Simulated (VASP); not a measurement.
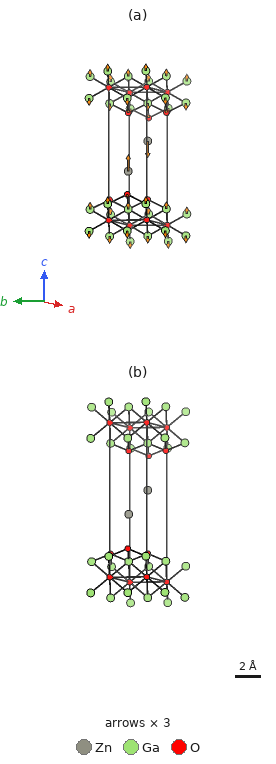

The structure of a crystal of Zn$_{2}$Ga$_{2}$O$_{3}$ (a generated structure, set up in P-3m1) before (top) and after (bottom) a relaxation, at one scale. The orange arrows give the displacements (the part carried along by the change of the cell is left out), magnified 3 times.

Style: ball-and-stick. Shown: the cell of the calculation, from a free direction.

The run lets cell and atoms move.

Level of theory: VASP 6.6.1, Kohn-Sham DFT of a periodic cell, PBE, VASP PAW PBE potentials, recommended.

Input
```
PREC = Normal ; ENCUT = 520
EDIFF = 1E-4 ; ISMEAR = 0
SIGMA = 0.15 ; LREAL = False
LASPH = True ; NELM = 60
ALGO = Fast ; ISIF = 3
LWAVE = False ; LCHARG = False
GGA = PE ; IBRION = 2
NSW = 24 ; EDIFFG = -0.08
```

Launched with:
```bash
cat potpaw_PBE.64/Zn/POTCAR potpaw_PBE.64/Ga_d/POTCAR potpaw_PBE.64/O/POTCAR > POTCAR
mpirun -np 1 vasp_std > vasp.out
```

**Describe what moved and what it gained.**

Over 15 geometry steps the energy falls by 387 meV per atom. The largest force component goes from 5 to 0.029 eV/Å. Pressure: 10.65 GPa at the start and 0.28 GPa at the end. The largest moves relative to the cell, 0.47 Å, are those of Zn atoms. By element the largest moves are Zn 0.47 Å, Ga 0.21 Å, O 0.09 Å. Cell: a = b 3.080 → 2.996 Å (−2.7 %), c 10.850 → 12.620 Å (+16.3 %). Volume +10.1 %. Near-neighbour distances that change, for instance: Ga–O 2.055 → 2.234 Å, Ga–O 2.003 → 1.893 Å. Among the angles between lasting bonds that change: Ga–O–Ga 97.1° → 84.2°, O–Ga–O 97.1° → 84.2°, Ga–O–Ga 82.9° → 95.8°. The space group stays P-3m1 (No. 164). The volume changes by over a tenth within one run on a fixed set of plane waves, so the end point should be relaxed again from the new cell. It ran on 1 thread of Intel(R) Xeon(R) 6975P-C (Granite Rapids), with other jobs on the host.

Limits of the set-up: without a dispersion correction the spacing of layers or molecules that only dispersion holds together is unreliable.

The PBE cell relaxation behind this (7 atoms in its input) took 2 min of wall time on one MPI rank of Intel Xeon 6975P-C (Granite Rapids). The machine was shared with other jobs.
